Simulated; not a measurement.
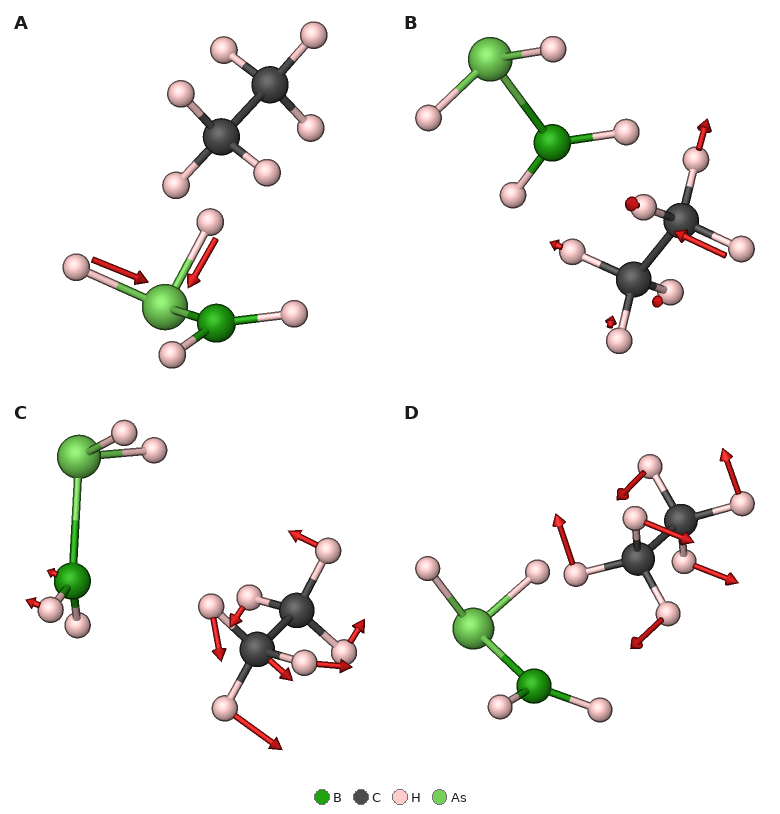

4 normal modes of one molecule or complex, as arrows. Harmonic vibrations computed with RKS PBE0-D4/def2-TZVP at a stationary point of the same level.

Match the panels to the wavenumbers 73 cm⁻¹, 315 cm⁻¹, 2248 cm⁻¹, 3124 cm⁻¹.

Answer. A: 2248 cm⁻¹, in-phase stretching of 2 As–H bonds
B: 3124 cm⁻¹, out-of-phase stretching of 2 C–H bonds
C: 73 cm⁻¹
D: 315 cm⁻¹

Time and hardware: a run of the PBE0-D4/def2-TZVP vibrational analysis behind this (14 atoms in its input) needed 78 s (wall time) on 8 threads of Intel Xeon 6975P-C. The host was shared, and the program was a development build.
